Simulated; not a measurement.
# A breaking trace: apex to apex contact, between Rh (111) faces with pyramids, part 5 of 7

Aim: conductance and force as the electrodes are drawn apart.

DFT PBE, plane waves, PAW; relaxation of a junction, electrodes held but for their tips (the session's first sound run).

So far, conductance of the junction (G₀): step 3 (transmission, displacement 0 Å) 2.25; step 5 (displacement 0.3 Å) 1.60; step 7 (displacement 0.6 Å) 1.10; step 9 (displacement 0.9 Å) 0.811.

### Step 11. Transmission, displacement 1.2 Å

This step: DFT PBE, plane waves, PAW; transmission of a junction between electrodes.

The transmission is computed for this geometry in the same way.

Contents of input.yaml:

```yaml
crystal:
  lattice:
    - [8.1246569158, 0.0, 0.0]
    - [4.0623284579, 7.0361592861, 0.0]
    - [0.0, 0.0, 23.2290856394]
  atoms:
    - { symbol: Rh, position: [0.722222222, 0.722222222, 0.0] }
    - { symbol: Rh, position: [0.722222222, 0.055555556, 0.0] }
    - { symbol: Rh, position: [0.722222222, 0.388888889, 0.0] }
    - { symbol: Rh, position: [0.055555556, 0.722222222, 0.0] }
    - { symbol: Rh, position: [0.0555555557, 0.0555555557, 0.0] }
    - { symbol: Rh, position: [0.0555555557, 0.3888888887, 0.0] }
    - { symbol: Rh, position: [0.388888889, 0.722222222, 0.0] }
    - { symbol: Rh, position: [0.3888888887, 0.0555555557, 0.0] }
    - { symbol: Rh, position: [0.388888889, 0.388888889, 0.0] }
    - { symbol: Rh, position: [0.8333333333, 0.8333333333, 0.095193223] }
    - { symbol: Rh, position: [0.833333333, 0.166666667, 0.095193223] }
    - { symbol: Rh, position: [0.833333333, 0.5, 0.095193223] }
    - { symbol: Rh, position: [0.166666667, 0.833333333, 0.095193223] }
    - { symbol: Rh, position: [0.1666666667, 0.1666666667, 0.095193223] }
    - { symbol: Rh, position: [0.166666667, 0.5, 0.095193223] }
    - { symbol: Rh, position: [0.5, 0.833333333, 0.095193223] }
    - { symbol: Rh, position: [0.5, 0.166666667, 0.095193223] }
    - { symbol: Rh, position: [0.5, 0.5, 0.095193223] }
    - { symbol: Rh, position: [0.9444444443, 0.9444444443, 0.190386446] }
    - { symbol: Rh, position: [0.944444444, 0.277777778, 0.190386446] }
    - { symbol: Rh, position: [0.9444444443, 0.6111111113, 0.190386446] }
    - { symbol: Rh, position: [0.277777778, 0.944444444, 0.190386446] }
    - { symbol: Rh, position: [0.277777778, 0.277777778, 0.190386446] }
    - { symbol: Rh, position: [0.277777778, 0.611111111, 0.190386446] }
    - { symbol: Rh, position: [0.6111111113, 0.9444444443, 0.190386446] }
    - { symbol: Rh, position: [0.611111111, 0.277777778, 0.190386446] }
    - { symbol: Rh, position: [0.611111111, 0.611111111, 0.190386446] }
    - { symbol: Rh, position: [0.3945812898, 0.3945812898, 0.2799442514] }
    - { symbol: Rh, position: [0.7108374205, 0.3945812898, 0.2799442514] }
    - { symbol: Rh, position: [0.3945812898, 0.7108374205, 0.2799442514] }
    - { symbol: Rh, position: [0.5, 0.5, 0.3673874732] }
    - { symbol: Rh, position: [0.5, 0.5, 0.5374193038] }
    - { symbol: Rh, position: [0.6054187102, 0.6054187102, 0.6248625256] }
    - { symbol: Rh, position: [0.2891625795, 0.6054187102, 0.6248625256] }
    - { symbol: Rh, position: [0.6054187102, 0.2891625795, 0.6248625256] }
    - { symbol: Rh, position: [0.388888889, 0.388888889, 0.714420331] }
    - { symbol: Rh, position: [0.388888889, 0.722222222, 0.714420331] }
    - { symbol: Rh, position: [0.3888888887, 0.0555555557, 0.714420331] }
    - { symbol: Rh, position: [0.722222222, 0.388888889, 0.714420331] }
    - { symbol: Rh, position: [0.722222222, 0.722222222, 0.714420331] }
    - { symbol: Rh, position: [0.722222222, 0.055555556, 0.714420331] }
    - { symbol: Rh, position: [0.0555555557, 0.3888888887, 0.714420331] }
    - { symbol: Rh, position: [0.055555556, 0.722222222, 0.714420331] }
    - { symbol: Rh, position: [0.0555555557, 0.0555555557, 0.714420331] }
    - { symbol: Rh, position: [0.5, 0.5, 0.809613554] }
    - { symbol: Rh, position: [0.5, 0.833333333, 0.809613554] }
    - { symbol: Rh, position: [0.5, 0.166666667, 0.809613554] }
    - { symbol: Rh, position: [0.833333333, 0.5, 0.809613554] }
    - { symbol: Rh, position: [0.8333333333, 0.8333333333, 0.809613554] }
    - { symbol: Rh, position: [0.833333333, 0.166666667, 0.809613554] }
    - { symbol: Rh, position: [0.166666667, 0.5, 0.809613554] }
    - { symbol: Rh, position: [0.166666667, 0.833333333, 0.809613554] }
    - { symbol: Rh, position: [0.1666666667, 0.1666666667, 0.809613554] }
    - { symbol: Rh, position: [0.611111111, 0.611111111, 0.904806777] }
    - { symbol: Rh, position: [0.6111111113, 0.9444444443, 0.904806777] }
    - { symbol: Rh, position: [0.611111111, 0.277777778, 0.904806777] }
    - { symbol: Rh, position: [0.9444444443, 0.6111111113, 0.904806777] }
    - { symbol: Rh, position: [0.9444444443, 0.9444444443, 0.904806777] }
    - { symbol: Rh, position: [0.944444444, 0.277777778, 0.904806777] }
    - { symbol: Rh, position: [0.277777778, 0.611111111, 0.904806777] }
    - { symbol: Rh, position: [0.277777778, 0.944444444, 0.904806777] }
    - { symbol: Rh, position: [0.277777778, 0.277777778, 0.904806777] }
kpoints:
  mp_grid: { grid: [4, 4, 1] }
scf:
  occupations: { method: fermi_dirac, width: 0.1 }
hamiltonian:
  xc: pbe
output:
  transmission:
    leads: [[53, 0]]
    e_range: [-0.42, 0.42]
    de: 0.035
    kmesh: [4, 4]
  write_potential: true
  write_density: true
  volumetric_format: npy
```

Started as:

```bash
dft run input.yaml --threads 16 --pin off --max-ram 61440MiB --backend cuda --events-out ev --progress --plain --runs-dir out --max-vram 78GiB
```

Numbers of over 12 decimals in the logs are rounded to 6 here.

Output:

```text
[...]
Crystal: 62 atoms, lattice volume = 1327.923 Å³
Basis set: ecut = 420 eV, 26027 PW (Γ)
Bands: 633, of which v1, the nominal top of the filled ones, is band 527 counted from 1 (526 counted from 0)
Symmetry: 12 space group operations
[...]
k-points: 4 of 16
[...]
transmission: 172 of 172 steps passed
[...]
SCF converged after 10 iterations
[...]
--- Transmission ---
  basis      : 499 plane waves across, 43 finite elements along
  points     : 4, standing for a mesh of 4 x 4
  on the GPU : 4 of these points
[...]
filled         : 21.7 meV under the level at which it is neutral
    channels       : 1.462500e1 a spin
[...]
junction   : crystal 0 to crystal 0, -0.41 to 20.61 Å
    transmission   : 5.928270e-1 a spin
[...]
resistance     : 1.2890e-2 Ω µm² beyond half of each lead's own
```

The job ended after 1.9 min (1 × NVIDIA GB200 with 16 threads of Arm Neoverse V2, shared host; peak memory 6.3 GiB).

The conductance is 0.551 G₀. The conductance is 0.68 times that of the last run that gave one. The lead's Hamiltonian steps by 28.8 meV, which the program calls too much for a lead. The largest term of the program's error estimate is 134 %, from the steps of its leads' Hamiltonians or their offsets.

### Step 12. Relaxation of the scattering region, displacement 1.5 Å

This step: DFT PBE, plane waves, PAW; relaxation of a junction, electrodes held but for their tips.

The electrodes are moved to a displacement of 1.5 Å, starting from the last relaxed geometry, with the added length put in thirds behind each tip atom and into one gap between the tips; the free atoms then relax.

The cell differs from the one that the last finished run ended in (c 23.229 → 23.529 Å).

Contents of input.yaml:

```yaml
crystal:
  lattice:
    - [8.1246569158, 0.0, 0.0]
    - [4.0623284579, 7.0361592861, 0.0]
    - [0.0, 0.0, 23.5290856394]
  atoms:
    - { symbol: Rh, position: [0.722222222, 0.722222222, 0.0] }
    - { symbol: Rh, position: [0.722222222, 0.055555556, 0.0] }
    - { symbol: Rh, position: [0.722222222, 0.388888889, 0.0] }
    - { symbol: Rh, position: [0.055555556, 0.722222222, 0.0] }
    - { symbol: Rh, position: [0.055555556, 0.055555556, 0.0] }
    - { symbol: Rh, position: [0.055555556, 0.388888889, 0.0] }
    - { symbol: Rh, position: [0.388888889, 0.722222222, 0.0] }
    - { symbol: Rh, position: [0.388888889, 0.055555556, 0.0] }
    - { symbol: Rh, position: [0.388888889, 0.388888889, 0.0] }
    - { symbol: Rh, position: [0.833333333, 0.833333333, 0.093979493] }
    - { symbol: Rh, position: [0.833333333, 0.166666667, 0.093979493] }
    - { symbol: Rh, position: [0.833333333, 0.5, 0.093979493] }
    - { symbol: Rh, position: [0.166666667, 0.833333333, 0.093979493] }
    - { symbol: Rh, position: [0.166666667, 0.166666667, 0.093979493] }
    - { symbol: Rh, position: [0.166666667, 0.5, 0.093979493] }
    - { symbol: Rh, position: [0.5, 0.833333333, 0.093979493] }
    - { symbol: Rh, position: [0.5, 0.166666667, 0.093979493] }
    - { symbol: Rh, position: [0.5, 0.5, 0.093979493] }
    - { symbol: Rh, position: [0.944444444, 0.944444444, 0.187958985] }
    - { symbol: Rh, position: [0.944444444, 0.277777778, 0.187958985] }
    - { symbol: Rh, position: [0.944444444, 0.611111111, 0.187958985] }
    - { symbol: Rh, position: [0.277777778, 0.944444444, 0.187958985] }
    - { symbol: Rh, position: [0.277777778, 0.277777778, 0.187958985] }
    - { symbol: Rh, position: [0.277777778, 0.611111111, 0.187958985] }
    - { symbol: Rh, position: [0.611111111, 0.944444444, 0.187958985] }
    - { symbol: Rh, position: [0.611111111, 0.277777778, 0.187958985] }
    - { symbol: Rh, position: [0.611111111, 0.611111111, 0.187958985] }
    - { symbol: Rh, position: [0.39458129, 0.39458129, 0.276374913] }
    - { symbol: Rh, position: [0.71083742, 0.39458129, 0.276374913] }
    - { symbol: Rh, position: [0.39458129, 0.71083742, 0.276374913] }
    - { symbol: Rh, position: [0.5, 0.5, 0.366953277] }
    - { symbol: Rh, position: [0.5, 0.5, 0.53906723] }
    - { symbol: Rh, position: [0.60541871, 0.60541871, 0.629645595] }
    - { symbol: Rh, position: [0.28916258, 0.60541871, 0.629645595] }
    - { symbol: Rh, position: [0.60541871, 0.28916258, 0.629645595] }
    - { symbol: Rh, position: [0.388888889, 0.388888889, 0.718061522] }
    - { symbol: Rh, position: [0.388888889, 0.722222222, 0.718061522] }
    - { symbol: Rh, position: [0.388888889, 0.055555556, 0.718061522] }
    - { symbol: Rh, position: [0.722222222, 0.388888889, 0.718061522] }
    - { symbol: Rh, position: [0.722222222, 0.722222222, 0.718061522] }
    - { symbol: Rh, position: [0.722222222, 0.055555556, 0.718061522] }
    - { symbol: Rh, position: [0.055555556, 0.388888889, 0.718061522] }
    - { symbol: Rh, position: [0.055555556, 0.722222222, 0.718061522] }
    - { symbol: Rh, position: [0.055555556, 0.055555556, 0.718061522] }
    - { symbol: Rh, position: [0.5, 0.5, 0.812041015] }
    - { symbol: Rh, position: [0.5, 0.833333333, 0.812041015] }
    - { symbol: Rh, position: [0.5, 0.166666667, 0.812041015] }
    - { symbol: Rh, position: [0.833333333, 0.5, 0.812041015] }
    - { symbol: Rh, position: [0.833333333, 0.833333333, 0.812041015] }
    - { symbol: Rh, position: [0.833333333, 0.166666667, 0.812041015] }
    - { symbol: Rh, position: [0.166666667, 0.5, 0.812041015] }
    - { symbol: Rh, position: [0.166666667, 0.833333333, 0.812041015] }
    - { symbol: Rh, position: [0.166666667, 0.166666667, 0.812041015] }
    - { symbol: Rh, position: [0.611111111, 0.611111111, 0.906020507] }
    - { symbol: Rh, position: [0.611111111, 0.944444444, 0.906020507] }
    - { symbol: Rh, position: [0.611111111, 0.277777778, 0.906020507] }
    - { symbol: Rh, position: [0.944444444, 0.611111111, 0.906020507] }
    - { symbol: Rh, position: [0.944444444, 0.944444444, 0.906020507] }
    - { symbol: Rh, position: [0.944444444, 0.277777778, 0.906020507] }
    - { symbol: Rh, position: [0.277777778, 0.611111111, 0.906020507] }
    - { symbol: Rh, position: [0.277777778, 0.944444444, 0.906020507] }
    - { symbol: Rh, position: [0.277777778, 0.277777778, 0.906020507] }
kpoints:
  mp_grid: { grid: [2, 2, 1] }
scf:
  occupations: { method: fermi_dirac, width: 0.1 }
hamiltonian:
  xc: pbe
relax:
  constraints:
    - { sites: [0, 1, 2, 3, 4, 5, 6, 7, 8, 9, 10, 11, 12, 13, 14, 15, 16, 17, 18, 19, 20, 21, 22, 23, 24, 25, 26, 35, 36, 37, 38, 39, 40, 41, 42, 43, 44, 45, 46, 47, 48, 49, 50, 51, 52, 53, 54, 55, 56, 57, 58, 59, 60, 61] }
  f_tol: 0.05
  max_steps: 45
```

Output:

```text
[...]
Crystal: 62 atoms, lattice volume = 1345.073 Å³
Basis set: ecut = 420 eV, 26365 PW (Γ), exchange–correlation on 120×120×320 points (8 copies of the dense FFT grid, shifted against one another)
Bands: 633, of which v1, the nominal top of the filled ones, is band 527 counted from 1 (526 counted from 0)
Symmetry: 12 space group operations
[...]
k-points: 2 of 4
[...]
- { symbol: Rh, position: [0.055556, 0.388889, 1.9354836819273477e-10] }
    - { symbol: Rh, position: [0.388889, 0.722222222, 1.9354836819273477e-10] }
    - { symbol: Rh, position: [0.388889, 0.055556, 1.9354836819273477e-10] }
    - { symbol: Rh, position: [0.388889, 0.388889, 1.9354836819273477e-10] }
    - { symbol: Rh, position: [0.833333, 0.833333, 0.093979] }
[...]
- { symbol: Rh, position: [0.944444, 0.277777778, 0.906021] }
    - { symbol: Rh, position: [0.277778, 0.611111, 0.906021] }
    - { symbol: Rh, position: [0.277778, 0.944444444, 0.906021] }
    - { symbol: Rh, position: [0.277778, 0.277777778, 0.906021] }
[key lines of the parts left out:]
SCF converged after 5 iterations
```

It took 3.3 s on 1 × NVIDIA GB200 with 16 threads; peak memory 1.5 GiB.

The largest force component on a free atom ends at 0.025 eV/Å, under the limit of 0.05. The apex atoms end 4.28 Å apart.

### Step 13. The open system, displacement 1.5 Å

This step: DFT PBE, plane waves, PAW; transmission of a junction between electrodes.

The transmission is computed for this geometry in the same way.

Contents of input.yaml:

```yaml
crystal:
  lattice:
    - [8.1246569158, 0.0, 0.0]
    - [4.0623284579, 7.0361592861, 0.0]
    - [0.0, 0.0, 23.5290856394]
  atoms:
    - { symbol: Rh, position: [0.722222222, 0.722222222, 2.0e-10] }
    - { symbol: Rh, position: [0.722222222, 0.055555556, 2.0e-10] }
    - { symbol: Rh, position: [0.722222222, 0.388888889, 2.0e-10] }
    - { symbol: Rh, position: [0.055555556, 0.722222222, 2.0e-10] }
    - { symbol: Rh, position: [0.0555555557, 0.0555555557, 2.0e-10] }
    - { symbol: Rh, position: [0.0555555557, 0.3888888887, 2.0e-10] }
    - { symbol: Rh, position: [0.388888889, 0.722222222, 2.0e-10] }
    - { symbol: Rh, position: [0.3888888887, 0.0555555557, 2.0e-10] }
    - { symbol: Rh, position: [0.388888889, 0.388888889, 2.0e-10] }
    - { symbol: Rh, position: [0.8333333333, 0.8333333333, 0.0939794927] }
    - { symbol: Rh, position: [0.833333333, 0.166666667, 0.0939794927] }
    - { symbol: Rh, position: [0.833333333, 0.5, 0.0939794927] }
    - { symbol: Rh, position: [0.166666667, 0.833333333, 0.0939794927] }
    - { symbol: Rh, position: [0.1666666667, 0.1666666667, 0.0939794927] }
    - { symbol: Rh, position: [0.166666667, 0.5, 0.0939794927] }
    - { symbol: Rh, position: [0.5, 0.833333333, 0.0939794927] }
    - { symbol: Rh, position: [0.5, 0.166666667, 0.0939794927] }
    - { symbol: Rh, position: [0.5, 0.5, 0.0939794927] }
    - { symbol: Rh, position: [0.9444444443, 0.9444444443, 0.1879589852] }
    - { symbol: Rh, position: [0.944444444, 0.277777778, 0.1879589852] }
    - { symbol: Rh, position: [0.9444444443, 0.6111111113, 0.1879589852] }
    - { symbol: Rh, position: [0.277777778, 0.944444444, 0.1879589852] }
    - { symbol: Rh, position: [0.277777778, 0.277777778, 0.1879589852] }
    - { symbol: Rh, position: [0.277777778, 0.611111111, 0.1879589852] }
    - { symbol: Rh, position: [0.6111111113, 0.9444444443, 0.1879589852] }
    - { symbol: Rh, position: [0.611111111, 0.277777778, 0.1879589852] }
    - { symbol: Rh, position: [0.611111111, 0.611111111, 0.1879589852] }
    - { symbol: Rh, position: [0.3944330574, 0.3944330574, 0.2761335426] }
    - { symbol: Rh, position: [0.7111338851, 0.3944330574, 0.2761335426] }
    - { symbol: Rh, position: [0.3944330574, 0.7111338851, 0.2761335426] }
    - { symbol: Rh, position: [0.5, 0.5, 0.3620744872] }
    - { symbol: Rh, position: [0.5, 0.5, 0.5439460202] }
    - { symbol: Rh, position: [0.6055669426, 0.6055669426, 0.6298869648] }
    - { symbol: Rh, position: [0.2888661149, 0.6055669426, 0.6298869648] }
    - { symbol: Rh, position: [0.6055669426, 0.2888661149, 0.6298869648] }
    - { symbol: Rh, position: [0.388888889, 0.388888889, 0.7180615222] }
    - { symbol: Rh, position: [0.388888889, 0.722222222, 0.7180615222] }
    - { symbol: Rh, position: [0.3888888887, 0.0555555557, 0.7180615222] }
    - { symbol: Rh, position: [0.722222222, 0.388888889, 0.7180615222] }
    - { symbol: Rh, position: [0.722222222, 0.722222222, 0.7180615222] }
    - { symbol: Rh, position: [0.722222222, 0.055555556, 0.7180615222] }
    - { symbol: Rh, position: [0.0555555557, 0.3888888887, 0.7180615222] }
    - { symbol: Rh, position: [0.055555556, 0.722222222, 0.7180615222] }
    - { symbol: Rh, position: [0.0555555557, 0.0555555557, 0.7180615222] }
    - { symbol: Rh, position: [0.5, 0.5, 0.8120410147] }
    - { symbol: Rh, position: [0.5, 0.833333333, 0.8120410147] }
    - { symbol: Rh, position: [0.5, 0.166666667, 0.8120410147] }
    - { symbol: Rh, position: [0.833333333, 0.5, 0.8120410147] }
    - { symbol: Rh, position: [0.8333333333, 0.8333333333, 0.8120410147] }
    - { symbol: Rh, position: [0.833333333, 0.166666667, 0.8120410147] }
    - { symbol: Rh, position: [0.166666667, 0.5, 0.8120410147] }
    - { symbol: Rh, position: [0.166666667, 0.833333333, 0.8120410147] }
    - { symbol: Rh, position: [0.1666666667, 0.1666666667, 0.8120410147] }
    - { symbol: Rh, position: [0.611111111, 0.611111111, 0.9060205072] }
    - { symbol: Rh, position: [0.6111111113, 0.9444444443, 0.9060205072] }
    - { symbol: Rh, position: [0.611111111, 0.277777778, 0.9060205072] }
    - { symbol: Rh, position: [0.9444444443, 0.6111111113, 0.9060205072] }
    - { symbol: Rh, position: [0.9444444443, 0.9444444443, 0.9060205072] }
    - { symbol: Rh, position: [0.944444444, 0.277777778, 0.9060205072] }
    - { symbol: Rh, position: [0.277777778, 0.611111111, 0.9060205072] }
    - { symbol: Rh, position: [0.277777778, 0.944444444, 0.9060205072] }
    - { symbol: Rh, position: [0.277777778, 0.277777778, 0.9060205072] }
kpoints:
  mp_grid: { grid: [4, 4, 1] }
scf:
  occupations: { method: fermi_dirac, width: 0.1 }
hamiltonian:
  xc: pbe
output:
  transmission:
    leads: [[53, 0]]
    e_range: [-0.42, 0.42]
    de: 0.035
    kmesh: [4, 4]
  write_potential: true
  write_density: true
  volumetric_format: npy
```

Output:

```text
[...]
Crystal: 62 atoms, lattice volume = 1345.073 Å³
Basis set: ecut = 420 eV, 26365 PW (Γ)
Bands: 633, of which v1, the nominal top of the filled ones, is band 527 counted from 1 (526 counted from 0)
Symmetry: 12 space group operations
[...]
k-points: 4 of 16
[...]
transmission: 168 of 168 steps passed
[...]
SCF converged after 10 iterations
[...]
--- Transmission ---
  basis      : 499 plane waves across, 42 finite elements along
  points     : 4, standing for a mesh of 4 x 4
  on the GPU : 4 of these points
[...]
filled         : 22.1 meV under the level at which it is neutral
    channels       : 1.462500e1 a spin
[...]
junction   : crystal 0 to crystal 0, -0.41 to 20.91 Å
    transmission   : 3.680869e-1 a spin
[...]
resistance     : 2.1272e-2 Ω µm² beyond half of each lead's own
```

The job ended after 1.9 min (1 × NVIDIA GB200 with 16 threads; peak memory 6.4 GiB).

Transmission, one spin against energy, zero at the Fermi level:

```csv
energy (eV),"transmission, one spin"
-0.420,0.102
-0.350,0.110
-0.280,0.189
-0.210,0.208
-0.175,0.192
-0.105,0.270
-0.035,0.308
0.000,0.368
0.035,0.316
0.105,0.444
0.175,0.459
0.210,0.44
0.280,0.489
0.350,0.585
0.420,0.769
```

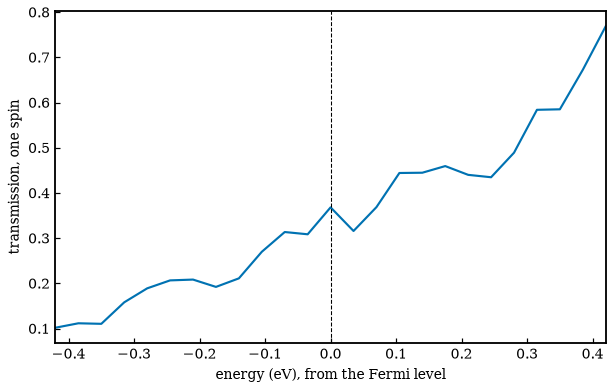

Transmission, one spin, plotted against energy.

The conductance is 0.339 G₀. The conductance is 0.62 times that of the last run that gave one. The lead's Hamiltonian steps by 29.2 meV, which the program calls too much for a lead. The largest term of the program's error estimate is 82 %, from band edges of the leads and from resonances.

[end of part 5 of 7]

[Logs are printed without paths, hosts, clocks, repeated set-up lines and the standing remarks that a program may print on its own settings, such as how far it seeks lower states.]

[Hosts, paths, dates, database ids (printed as entryN), source tags and the programs' standing remarks are cut or masked in the printed files.]
